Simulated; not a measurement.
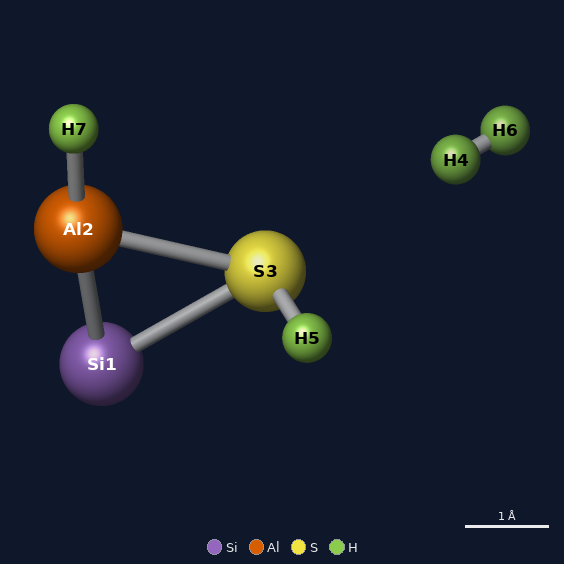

The species has charge −1 and is a spin singlet. The geometry was computed by an optimisation with PBE0-D4/def2-TZVPD. No frequency run is at hand to confirm it as a minimum.

Which atoms are bonded, and how long are the bonds?

```tsv
bond	length (Å)
Si1–Al2	2.277
Si1–S3	2.432
Al2–S3	2.414
Al2–H7	1.616
S3–H5	1.356
H4–H6	0.751
```

The PBE0-D4/def2-TZVPD run behind this (7 atoms in its input) needed 56 s of wall time on 2 threads of AMD EPYC 7R13. The host was shared, so the time is rough. The program was a development build.
